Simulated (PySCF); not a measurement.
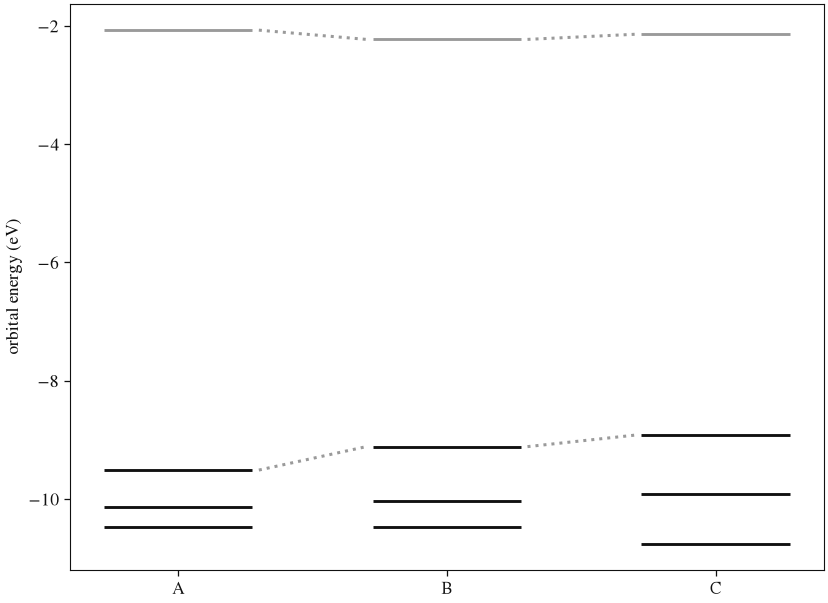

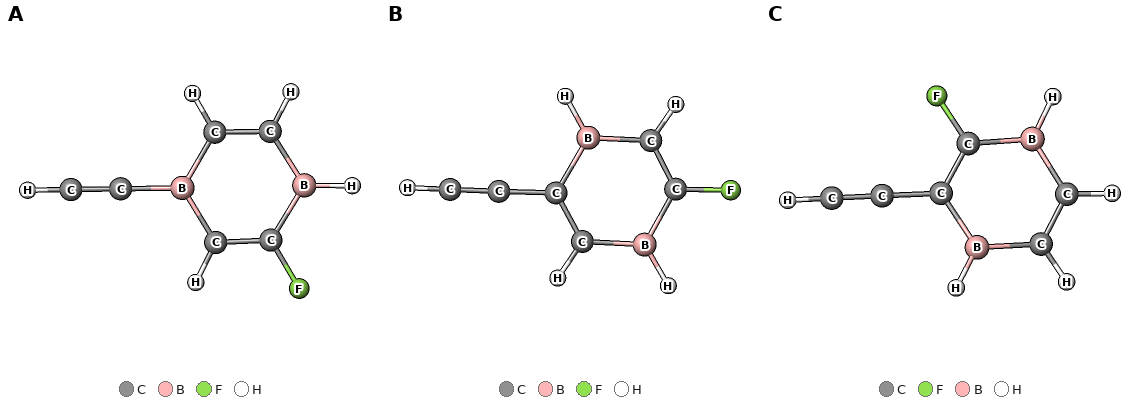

Related molecules: A is C₆H₅B₂F, SMILES C#CB1C=CBC(F)=C1; B is C₆H₅B₂F, SMILES C#CC1=CBC(F)=CB1; C is C₆H₅B₂F, SMILES C#CC1=C(F)BC=CB1. Frontier orbital energies, ωB97X-D/def2-SVPD, PySCF 2.14.0, at a GFN2-xTB geometry (no frequency check); drawn are at most three filled levels and, in grey, the LUMO with any level within 0.03 eV of it; dotted lines join the HOMOs and the LUMOs.

> What does the change do to the frontier levels?

From A to B the HOMO rises by 0.40 eV and the LUMO falls by 0.16 eV, so the separation goes from 7.44 to 6.89 eV. From A to C the HOMO rises by 0.59 eV and the LUMO falls by 0.07 eV, so the separation goes from 7.44 to 6.78 eV.

Limits of at least one run: the tight-binding geometry is rougher than a DFT one and adds to the error.

Run times: 3 timed runs behind this (TDDFT wB97X-D/def2-SVPD; inputs of 14 atoms) took 52 to 53 s of wall time each, on one thread of Arm Neoverse V1. The hosts were shared, so the times are rough.
